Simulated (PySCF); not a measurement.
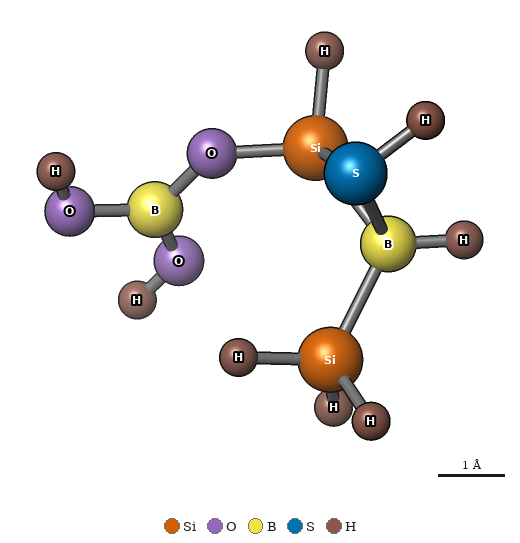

The starting structure (ball-and-stick view, seen at a tilt).

B2Si2H8SO3: geometry relaxation

- system: B2Si2H8SO3
- method: PBE0-D3(BJ)/def2-SVP geometry optimisation, gas phase (PySCF 2.14.0)

**Log**
```
step   0  E = -1256.36185597  max force = 0.043008
step   1  E = -1256.37485126  max force = 0.011460
step   2  E = -1256.37553931  max force = 0.002935
step   3  E = -1256.37571208  max force = 0.003475
step   4  E = -1256.37580139  max force = 0.001972
step   5  E = -1256.37583823  max force = 0.000526
step   6  E = -1256.37585908  max force = 0.000375
step   7  E = -1256.37586742  max force = 0.000441
optimisation converged
```

**Trajectory as extended XYZ (Å, eV, eV/Å), 8 frames, from step=0 to step=7**
```
16
Properties=species:S:1:pos:R:3:forces:R:3 step=0 energy=-34187.34744
Si   -0.2557    1.1081    1.0968   -1.3092   1.8151  -0.1754
O     1.1976    0.4609    1.0205    1.6362  -0.3511  -0.1114
B     1.6462   -0.8042    0.9070    2.2115  -0.1977  -0.4825
O     0.8630   -1.8175    1.2225   -1.8515  -0.4854   0.5867
O     2.9409   -1.0614    0.5342   -0.4307  -0.3653   0.0944
B    -1.6257    0.7581   -0.2290    0.8668   0.3165  -0.1900
Si   -1.3155   -0.8309   -1.3875   -0.3438  -0.0467  -0.1511
S    -0.4826    2.3561   -0.9405   -0.1872  -0.5614   0.3172
H     0.0509    2.2217    2.0517   -0.6653  -0.0319   0.0918
H     1.2044   -2.6939    1.1194    0.4631  -0.6109  -0.1752
H     3.4640   -0.2881    0.3478    0.1465   0.4769  -0.1061
H    -2.7115    1.1681   -0.0825   -0.9387   0.1560   0.2438
H    -1.8420   -2.0825   -0.8183   -0.1395  -0.3780   0.3895
H    -1.9910   -0.7503   -2.7037   -0.1863   0.2381  -0.3142
H     0.0905   -1.0867   -1.7170    0.6952  -0.0219  -0.0467
H    -1.2450    3.3312   -0.3992    0.0330   0.0477   0.0292
16
Properties=species:S:1:pos:R:3:forces:R:3 step=1 energy=-34187.70106
Si   -0.2092    1.1622    1.0484   -0.2139  -0.1341   0.1333
O     1.2860    0.4567    1.0077    0.2665  -0.0175   0.1446
B     1.6883   -0.8591    0.9134   -0.5893   0.1518   0.0077
O     0.7888   -1.8283    1.2318    0.1577  -0.0133  -0.0003
O     2.9385   -1.1679    0.5041    0.3074  -0.0415  -0.0316
B    -1.5999    0.7940   -0.2504   -0.0274  -0.1899   0.1099
Si   -1.3070   -0.8059   -1.4336    0.0225   0.1113   0.0053
S    -0.4324    2.3361   -0.8762   -0.0752   0.3122  -0.2934
H    -0.2354    2.1894    2.1305    0.0959  -0.0798  -0.0302
H     1.1462   -2.7093    1.0801   -0.0478  -0.0100   0.0090
H     3.4503   -0.3804    0.2920   -0.0152  -0.0304  -0.0076
H    -2.7325    1.1666   -0.0438    0.0507  -0.0211   0.0239
H    -1.8256   -2.0561   -0.7917    0.0008   0.0096  -0.0319
H    -1.9905   -0.6385   -2.7612    0.0242  -0.0589   0.0204
H     0.1520   -1.0207   -1.7323   -0.0322  -0.0208  -0.0241
H    -1.1335    3.3457   -0.3067    0.0753   0.0326  -0.0349
16
Properties=species:S:1:pos:R:3:forces:R:3 step=2 energy=-34187.71979
Si   -0.2014    1.1613    1.0411   -0.1509  -0.0637  -0.0176
O     1.2977    0.4614    1.0046    0.0967  -0.0479   0.0638
B     1.6776   -0.8592    0.9159   -0.0753  -0.0117   0.0889
O     0.7899   -1.8303    1.2570    0.0048   0.0838  -0.0442
O     2.9380   -1.1787    0.5264    0.0828  -0.0363  -0.0442
B    -1.5988    0.7861   -0.2444    0.0174  -0.0762   0.0578
Si   -1.3084   -0.7962   -1.4502    0.0171   0.0651  -0.0098
S    -0.4573    2.3576   -0.8952   -0.0379   0.0822  -0.1123
H    -0.2074    2.1776    2.1273    0.0391   0.0003   0.0087
H     1.1440   -2.7144    1.1168   -0.0100   0.0212  -0.0029
H     3.4530   -0.3977    0.3012   -0.0127  -0.0033  -0.0057
H    -2.7299    1.1425   -0.0134    0.0039  -0.0036   0.0157
H    -1.7988   -2.0589   -0.8138   -0.0045  -0.0058   0.0008
H    -2.0176   -0.6401   -2.7633    0.0013  -0.0174  -0.0007
H     0.1433   -0.9975   -1.7854    0.0037  -0.0093   0.0028
H    -1.1397    3.3710   -0.3127    0.0246   0.0226  -0.0010
16
Properties=species:S:1:pos:R:3:forces:R:3 step=3 energy=-34187.72449
Si   -0.1887    1.1682    1.0424   -0.0349  -0.0118  -0.0857
O     1.3179    0.4790    1.0079    0.1752   0.1148   0.0215
B     1.6688   -0.8467    0.9093    0.0251  -0.0048  -0.0611
O     0.7284   -1.7733    1.2229    0.0481  -0.1165   0.0052
O     2.9229   -1.2121    0.5223   -0.1787   0.0159   0.0653
B    -1.5893    0.7693   -0.2254    0.0046   0.0418   0.0120
Si   -1.2731   -0.8000   -1.4386    0.0141  -0.0054  -0.0174
S    -0.4903    2.3738   -0.9072    0.0018  -0.0779   0.0242
H    -0.1796    2.1816    2.1291   -0.0048   0.0380   0.0138
H     1.0326   -2.6733    1.0718   -0.0118  -0.0272  -0.0011
H     3.4652   -0.4492    0.3005    0.0030   0.0223  -0.0036
H    -2.7231    1.0995    0.0257   -0.0233  -0.0007  -0.0010
H    -1.7232   -2.0753   -0.7976   -0.0094  -0.0083   0.0087
H    -2.0001   -0.6748   -2.7441   -0.0109   0.0144  -0.0102
H     0.1779   -0.9702   -1.7926    0.0115   0.0047   0.0064
H    -1.1620    3.3881   -0.3145   -0.0094   0.0007   0.0230
16
Properties=species:S:1:pos:R:3:forces:R:3 step=4 energy=-34187.72692
Si   -0.1860    1.1717    1.0412   -0.0247   0.0238  -0.0344
O     1.3217    0.4819    1.0133    0.0423   0.0188   0.0595
B     1.6618   -0.8475    0.9147    0.0472  -0.0675  -0.1014
O     0.7316   -1.7887    1.2172   -0.0329   0.0233   0.0378
O     2.9137   -1.2089    0.5255   -0.0162   0.0046   0.0237
B    -1.5886    0.7702   -0.2232   -0.0118   0.0346   0.0068
Si   -1.2739   -0.7995   -1.4362    0.0081  -0.0231  -0.0142
S    -0.4886    2.3687   -0.9113   -0.0042  -0.0492   0.0247
H    -0.1753    2.1924    2.1235   -0.0090   0.0142  -0.0116
H     1.0439   -2.6843    1.0557    0.0063   0.0066  -0.0038
H     3.4530   -0.4429    0.3064    0.0069   0.0057  -0.0012
H    -2.7225    1.1023    0.0279   -0.0072  -0.0066  -0.0020
H    -1.7267   -2.0743   -0.7945   -0.0040   0.0019  -0.0012
H    -2.0010   -0.6717   -2.7422   -0.0017   0.0122   0.0001
H     0.1781   -0.9705   -1.7879    0.0001   0.0049   0.0039
H    -1.1570    3.3856   -0.3181    0.0008  -0.0043   0.0131
16
Properties=species:S:1:pos:R:3:forces:R:3 step=5 energy=-34187.72792
Si   -0.1816    1.1705    1.0396   -0.0071   0.0045  -0.0077
O     1.3293    0.4847    1.0139    0.0175   0.0098   0.0137
B     1.6659   -0.8462    0.9119    0.0007  -0.0260   0.0270
O     0.7337   -1.7821    1.2265   -0.0231   0.0092  -0.0081
O     2.9172   -1.2116    0.5295    0.0201   0.0051  -0.0233
B    -1.5881    0.7663   -0.2211   -0.0102   0.0115   0.0103
Si   -1.2795   -0.7990   -1.4425    0.0025  -0.0066   0.0027
S    -0.4898    2.3611   -0.9107   -0.0113  -0.0038   0.0023
H    -0.1732    2.1964    2.1181   -0.0074   0.0012  -0.0175
H     1.0424   -2.6797    1.0686    0.0019   0.0032  -0.0016
H     3.4590   -0.4473    0.3095    0.0018  -0.0055  -0.0010
H    -2.7219    1.0984    0.0325    0.0024  -0.0076  -0.0005
H    -1.7344   -2.0766   -0.8075    0.0006   0.0021  -0.0054
H    -2.0102   -0.6583   -2.7456    0.0042   0.0046   0.0040
H     0.1717   -0.9691   -1.7982   -0.0009  -0.0011   0.0035
H    -1.1562    3.3769   -0.3127    0.0083  -0.0006   0.0016
16
Properties=species:S:1:pos:R:3:forces:R:3 step=6 energy=-34187.72849
Si   -0.1772    1.1745    1.0414    0.0099  -0.0057  -0.0054
O     1.3357    0.4900    1.0181   -0.0017   0.0023   0.0117
B     1.6611   -0.8437    0.9075   -0.0098  -0.0048   0.0193
O     0.7182   -1.7717    1.2146    0.0000   0.0044  -0.0052
O     2.9088   -1.2179    0.5221    0.0140   0.0023  -0.0164
B    -1.5858    0.7630   -0.2142   -0.0091   0.0065   0.0096
Si   -1.2706   -0.8021   -1.4348   -0.0013  -0.0001   0.0066
S    -0.4934    2.3577   -0.9109   -0.0066   0.0035  -0.0057
H    -0.1696    2.2066    2.1133   -0.0029   0.0040  -0.0071
H     1.0165   -2.6713    1.0486    0.0006   0.0001  -0.0005
H     3.4581   -0.4576    0.3068   -0.0030  -0.0064   0.0008
H    -2.7205    1.0911    0.0401    0.0026  -0.0082  -0.0011
H    -1.7230   -2.0819   -0.8030   -0.0007   0.0007  -0.0051
H    -1.9994   -0.6602   -2.7386    0.0034   0.0018  -0.0008
H     0.1818   -0.9665   -1.7881   -0.0007  -0.0021  -0.0006
H    -1.1563    3.3744   -0.3108    0.0054   0.0018  -0.0001
16
Properties=species:S:1:pos:R:3:forces:R:3 step=7 energy=-34187.72871
Si   -0.1733    1.1763    1.0435    0.0227  -0.0067  -0.0024
O     1.3414    0.4934    1.0251   -0.0216  -0.0076   0.0107
B     1.6591   -0.8422    0.9093   -0.0052   0.0077  -0.0106
O     0.7115   -1.7652    1.2168    0.0071   0.0006   0.0016
O     2.9018   -1.2226    0.5128    0.0006  -0.0023  -0.0004
B    -1.5839    0.7596   -0.2084    0.0004   0.0025   0.0059
Si   -1.2669   -0.8030   -1.4322   -0.0004   0.0064   0.0042
S    -0.4951    2.3538   -0.9114   -0.0030   0.0039  -0.0063
H    -0.1667    2.2145    2.1092   -0.0023   0.0038  -0.0015
H     1.0020   -2.6660    1.0432    0.0008  -0.0013   0.0008
H     3.4542   -0.4650    0.2958   -0.0010  -0.0008   0.0002
H    -2.7190    1.0847    0.0469   -0.0009  -0.0050   0.0007
H    -1.7202   -2.0859   -0.8077   -0.0012  -0.0013  -0.0005
H    -1.9936   -0.6550   -2.7363    0.0016   0.0004  -0.0018
H     0.1858   -0.9657   -1.7851    0.0006  -0.0029   0.0008
H    -1.1528    3.3727   -0.3094    0.0018   0.0026  -0.0014
```

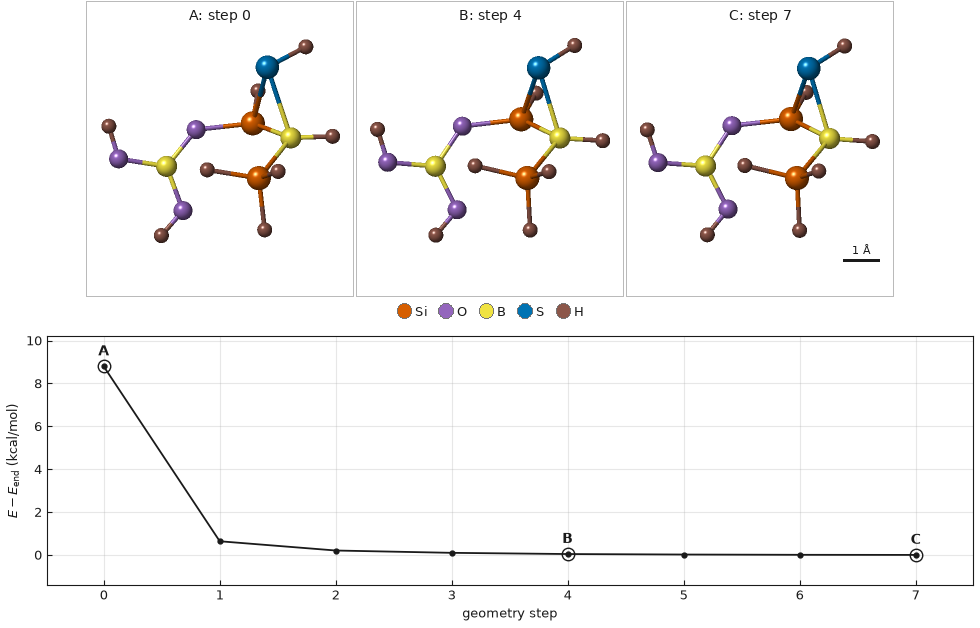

Frames of the relaxation (ball-and-stick view, seen at an oblique angle) above the curves, on which the letters mark them (steps are counted from 0).

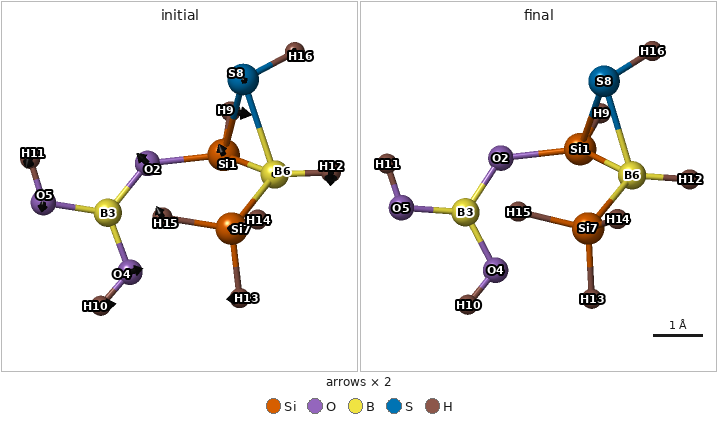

Before (left) and after (right) the relaxation, at one scale (ball-and-stick view, seen at an oblique angle). The black arrows give the displacements, magnified 2 times. After 7 geometry steps the energy has fallen by 8.79 kcal/mol. Largest force component: 2.2 eV/Å at the start, 0.023 eV/Å at the end. H9 moves most after the best rigid fit: 0.23 Å. Largest moves by element: H 0.23 Å, O 0.16 Å, Si 0.14 Å, S 0.06 Å, B 0.04 Å. Among the contacts that change: Si1–S8 2.400 → 2.305 Å, Si1–O2 1.593 → 1.662 Å, B3–O4 1.319 → 1.358 Å, B6–H12 1.170 → 1.208 Å. Among the angles that change: O2–Si1–H9 98.4° → 106.9°, B6–Si1–H9 135.6° → 128.2°, Si1–O2–B3 133.6° → 127.6°. (Atoms are counted from 1 in the order of the input.)

This output came from the following input.

**The input**
```
{"job": {"xc": "PBE0", "basis": "def2-SVP", "d3": "d3bj", "grid": 2, "kind": "geom", "shake": 0.01}, "charge": 0, "multiplicity": 1}
Si    -0.255734     1.108067     1.096804
O      1.197593     0.460943     1.020499
B      1.646148    -0.804229     0.906947
O      0.863027    -1.817460     1.222512
O      2.940941    -1.061403     0.534182
B     -1.625692     0.758136    -0.229002
Si    -1.315479    -0.830937    -1.387457
S     -0.482569     2.356066    -0.940543
H      0.050921     2.221731     2.051718
H      1.204395    -2.693899     1.119439
H      3.464035    -0.288073     0.347765
H     -2.711490     1.168102    -0.082527
H     -1.842042    -2.082470    -0.818298
H     -1.990971    -0.750352    -2.703732
H      0.090488    -1.086723    -1.717000
H     -1.245024     3.331185    -0.399164
```

The first line tells a small driver script what to run in PySCF; the rest is the geometry in Å.

Run as:
```bash
OMP_NUM_THREADS=1 python <driver script> task.json out
```

**Summary**

| quantity | value |
| --- | --- |
| outcome | converged |
| total energy | −1256.375867 hartree |
| dipole moment | 2.71 D |
| point group | C1 |
| hardware | 1 CPU thread, shared host |
| wall time | 2.8 min |
| peak memory | 0.82 GiB |

Hardware used: one thread of Arm Neoverse V1. The machine was shared with other jobs.
